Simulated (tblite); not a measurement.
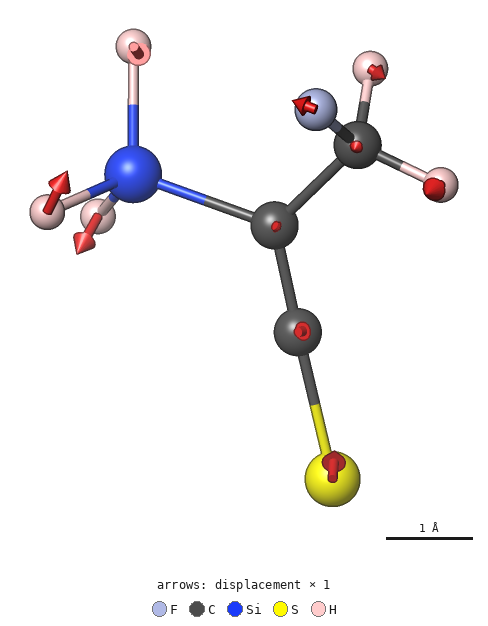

A relaxation of C₃H₅FSSi. The starting structure is drawn; red arrows show the displacements, at their true length. The two geometries are superimposed by the best rigid fit.

Style: ball-and-stick. Shown at a tilt.

Method: GFN2-xTB geometry optimisation, gas phase in tblite. 

Describe the change and its energy.

Over 80 geometry steps the energy falls by 27.0 kcal/mol. The largest move after the best rigid fit is that of an H atom, 0.66 Å. Largest moves by element: H 0.66 Å, S 0.57 Å, F 0.32 Å, C 0.27 Å, Si 0.05 Å. Among the contacts that change: C–S 1.802 → 1.560 Å, C–Si 1.806 → 1.908 Å, H–Si 1.492 → 1.460 Å, C–C 1.302 → 1.291 Å. Bond angles that change, for instance: C–C–S 178.8° → 173.8°, H–Si–H 107.4° → 111.8°, C–C–Si 119.3° → 115.2°. Among other motions, groups turn about C–Si by about 35°, C–C by about 20°. Cost: 0.23 s on 1 thread of AMD EPYC 9R45 96-Core Processor, with other jobs on the host.
